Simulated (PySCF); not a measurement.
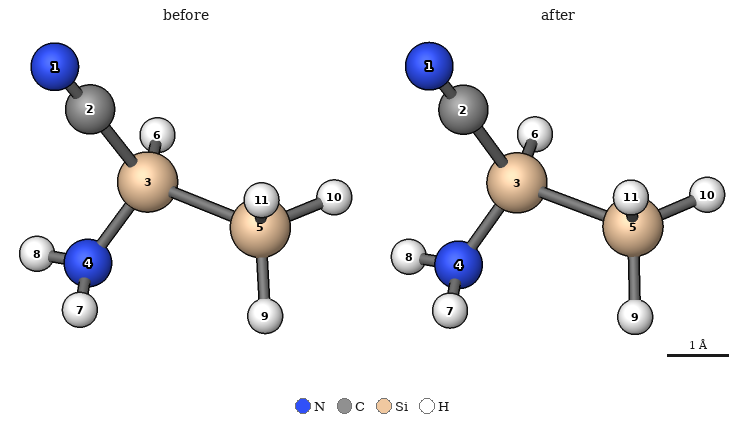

The structure of CH6N2Si2 before (left) and after (right) a relaxation, at one scale.

The picture is a ball-and-stick view, seen at a tilt.

The start comes from GFN2-xTB.

All numbers below come from PBE0-D3(BJ)/def2-SVP geometry optimisation, gas phase (PySCF 2.14.0, density-fitted response routines). 

Question: What changed between the two?

Answer: H6 moves most after the best rigid fit: 0.092 Å. By element the largest moves are H 0.092 Å, N 0.063 Å, Si 0.048 Å, C 0.033 Å. Near-neighbour distances that change, for instance: Si3–Si5 2.308 → 2.353 Å, Si5–H10 1.465 → 1.494 Å, Si5–H9 1.466 → 1.496 Å, Si3–H6 1.468 → 1.489 Å. Bond angles that change, for instance: Si5–Si3–H6 119.8° → 113.9°, N4–Si3–H6 104.5° → 108.9°, Si3–Si5–H9 112.0° → 108.7°. Over 4 geometry steps the energy falls by 10.1 kJ/mol. Largest force component: 1.8 eV/Å at the start, 0.02 eV/Å at the end.

Time and hardware: the PBE0-D3(BJ)/def2-SVP geometry optimisation behind this (11 atoms in its input) took 20 s of wall time on one thread (processor not recorded).
